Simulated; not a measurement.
# Layer-resolved density of states of 1T-SbSBr monolayer

The density of states of 1T-SbSBr monolayer, projected onto the atoms of each layer (PBE-D3(BJ), 12 × 12 k-points in the plane). Symbols along the top name the layers, the dashed line is the valence edge. The brightest or darkest 1 % of values share one colour.

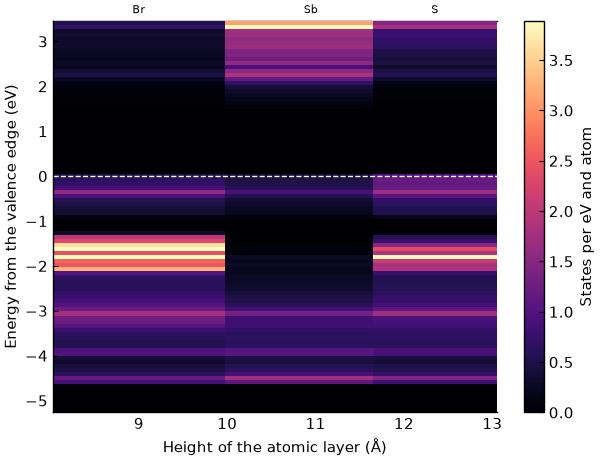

On this mesh of k-points the gap is 1.46 eV, and no layer has states in it. In the top 1 eV of the valence band the S layer at 12.3 Å has the most states per atom (0.83 per eV), in the lowest 1 eV of the conduction band the Sb layer at 10.9 Å (0.63). Only some of the empty bands were computed, so the map stops below the last of them and may lack states near its top. Spin–orbit coupling is left out. Whether such a sheet can be made isn't tested here.

The run (SCF, bands and DOS, PBE-D3(BJ), SbSBr, 3 atoms, k-mesh 12×12×1, cutoff 420 eV) took 9.2 s on 2 threads of Arm Neoverse V2, shared host.
